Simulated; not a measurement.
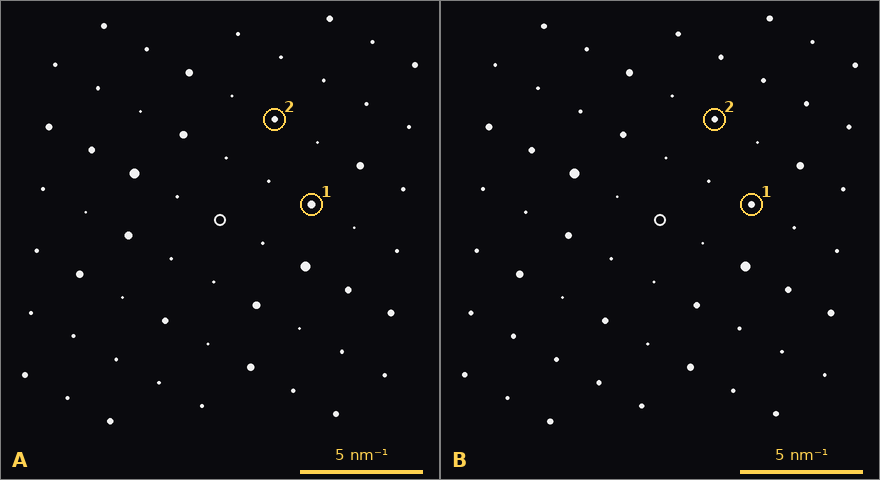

Kinematic electron diffraction patterns (200 kV, B = 0.5 Å², same scale) along [101] of the run's own cell, for the start and the end of one relaxation of Ag5P2O6 with DFT, PAW plane waves, pbe. k mesh 5×5×4. The start is a generated model structure, and the relaxation ends in the nearest stationary point of its symmetry, not necessarily the ground state. Spot 1 is -1 1 1 and spot 2 is -2 -1 2 in both.

Start structure:

```
Ag P O
1.0
     2.87428    4.97839    0.00000
    -2.87428    4.97840    0.00000
     0.00000    0.00000    6.22698
Ag P O
5 2 6
Direct
  0.00000 0.00000 0.24120
  0.00000 0.00000 0.75880
  0.50000 0.50000 0.00000
  0.00000 0.50000 0.00000
  0.50000 0.00000 0.00000
  0.66670 0.66660 0.50000
  0.33330 0.33340 0.50000
  0.62080 0.37920 0.68920
  0.00000 0.62080 0.68920
  0.37920 0.00000 0.68920
  0.00000 0.37920 0.31080
  0.37920 0.62080 0.31080
  0.62080 0.00000 0.31080
```

Question: Which pattern belongs to the start structure, and which to the relaxed one?

Answer: A is the start: its cell gives d(1) = 2.610 Å, d(2) = 2.112 Å and an angle of 51.8°. The spot positions hardly differ, so the intensities decide: those computed from the start structure match A, and B is the relaxed structure.

Question: Name reflections whose intensity changes strongly on relaxation.

Answer: 1 -1 -1 goes from 34 to 18 % of the strongest spot.

Question: Summarise the relaxation behind the change.

Answer: The cell was held fixed; with the mean shift removed, the atoms moved by up to 0.23 Å relative to the cell; the space group stayed P-31m (No. 162); the free energy fell by 99 meV an atom.

The run behind this (13 atoms in its input) needed 47 s on 2 threads of Intel Xeon 6975P-C (Granite Rapids). Command: `dft run input.yaml --threads 2 --pin off --max-ram 3584MiB --backend cpu --events-out ev --progress --plain --runs-dir out`. The host was shared with other jobs. The program was a development build.
